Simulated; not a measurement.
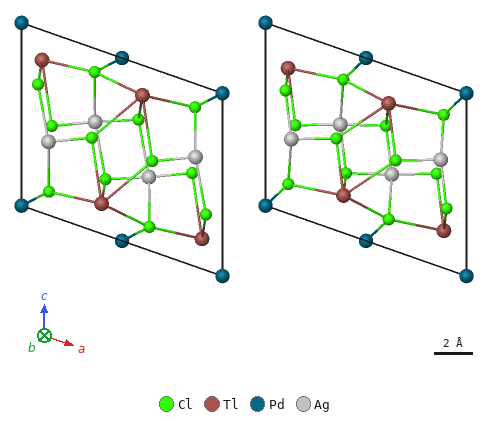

Two geometries of crystalline Tl₂Ag₂PdCl₈ (a generated structure, set up in C2/m), drawn at one scale. One is the start of a relaxation, the other its converged end. A ball-and-stick model of the conventional cell (2 times the calculation's cell), seen along the b axis. Lengths and directions refer to the drawn axes.

Method: DFT, PAW plane waves, r2SCAN. Settings: plane-wave cutoff 500 eV; k-point mesh 4 × 4 × 2; occupations fermi dirac; smearing width 0.1 eV; no spin polarisation; atoms relaxed in a fixed cell; force threshold 0.03 eV/Å; at most 40 steps.

**Which of the two is the end point?**

The right one is the relaxed one. The start is a swapped structure. After 8 accepted moves (10 points after the start) the energy has fallen by 32.1 meV per atom. The largest force component goes from 0.43 to 0.01 eV/Å. The line search rejected the trial step at point 5 of the run, counted from 0. 1 step only repeated the SCF at the same geometry. The largest moves, 0.47 Å, are those of Cl atoms. Largest moves by element: Cl 0.47 Å, Tl 0.45 Å, Ag 0.15 Å. Pd stays in place. The cell doesn't change. Some distances before and after: Cl–Tl 3.255 → 3.975 Å, Ag–Cl 3.104 → 2.607 Å, Cl–Tl 3.542 → 3.057 Å, Ag–Cl 3.100 → 2.868 Å. Among the angles between lasting bonds that change: Cl–Pd–Cl 90.9° → 93.0°, Cl–Pd–Cl 89.1° → 87.0°. The space group stays C2/m (No. 12). Cost: 7.4 min on 2 threads of Arm Neoverse V1, with other jobs on the host, peak memory 1.7 GiB.
